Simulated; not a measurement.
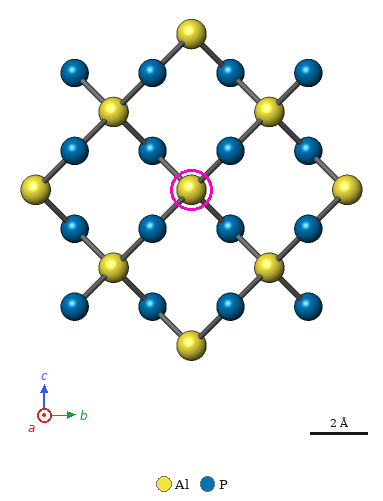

Perfect AlP. The picture is a ball-and-stick view of the atoms within 6.0 Å of one point, in a slice 4.2 Å thick across the line of sight, seen along the a axis.

Theory: DFT, PBEsol, PAW, plane waves. Set-up: plane-wave cutoff 420 eV; k-point mesh 1 × 1 × 1; mesh shifted by (0.25, 0.25, 0.25); collinear spin. Fermi-Dirac smearing of 0.01 eV. A uniform background neutralises the charged cell. The axes drawn are those of the host's conventional cell.

An aluminium atom is replaced by germanium at the ringed place, in charge state −1. The supercell has 64 sites, and the atoms are relaxed at the host's cell.

Q: Predict the relaxed surroundings of the defect.

A: In the host the Al atom has 4 P at 2.37 Å; the Ge atom ends with 4 P at 2.44 to 2.47 Å. Of the host's atoms, a phosphorus atom moves furthest from its site, by 0.15 Å. The Ge atom itself moves 0.25 Å from where it was put. The cell ends without a net magnetic moment.

The relaxed defect, seen from the same direction:

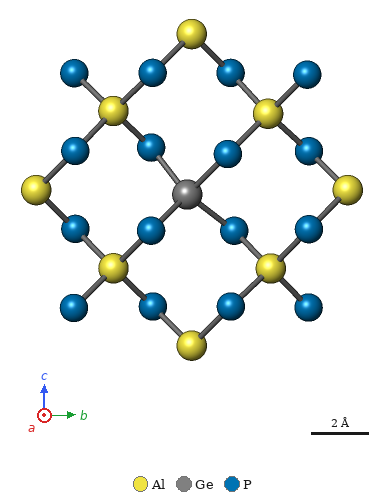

Limits of the set-up: the cell is charged, on a uniform background, and energies carry no finite-size correction.

Cost: the PBEsol relaxation behind this (64 atoms in its input) took 4.1 s on one NVIDIA GB200 GPU, with 8 threads of Arm Neoverse V2. Launch command: `dft run in.yaml --threads 8 --pin off --max-ram 118750MiB --runs-dir r --events-out ev --progress --plain --backend cuda --devices 0, --max-vram 170GiB`. The machine was shared, so the time is rough. The program was a development build.
